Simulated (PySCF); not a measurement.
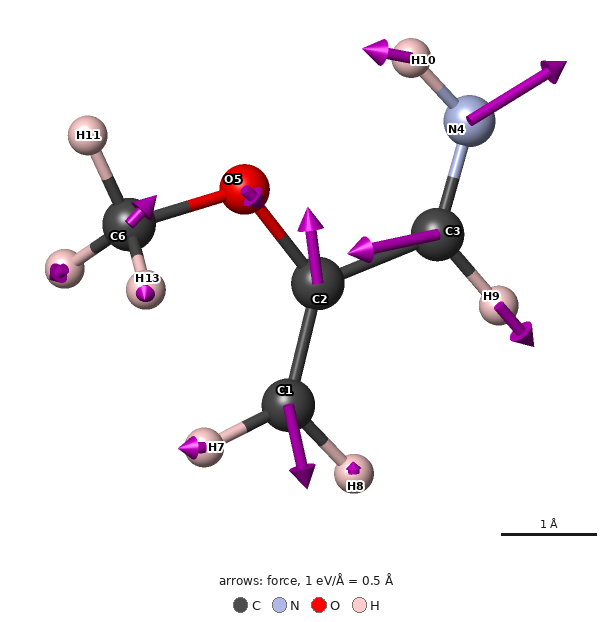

Starting geometry of C4H7NO with the computed forces as purple arrows. A ball-and-stick model, seen at a tilt.

The start comes from GFN2-xTB. Its atoms were then displaced at random by about 0.01 Å.

These are results of PBE0-D3(BJ)/def2-SVP geometry optimisation, gas phase (PySCF 2.14.0, density-fitted response routines), not measurements. 

What follows when this structure is relaxed?

It isn't relaxed: the largest force vector, on the N atom, is 2.56 eV/Å. The final displacements follow the starting forces only in part (cosine between the two patterns 0.45). Over 7 geometry steps the energy falls by 3.76 kcal/mol. An H atom moves most after the best rigid fit: 0.12 Å. Largest moves by element: H 0.12 Å, O 0.03 Å, N 0.03 Å, C 0.03 Å. Near-neighbour distances that change, for instance: C–H 1.068 → 1.102 Å, H–N 1.000 → 1.028 Å, C–N 1.241 → 1.267 Å, C–C 1.318 → 1.344 Å. Bond angles that change, for instance: C–N–H 117.8° → 108.8°, H–C–H 114.0° → 117.7°, C–C–H 126.3° → 123.7°.

Run time: the PBE0-D3(BJ)/def2-SVP geometry optimisation behind this (13 atoms in its input) took 34 s of wall time on one thread of AMD EPYC 7B13, with a peak memory of 0.52 GiB. The host was shared, so the time is rough.
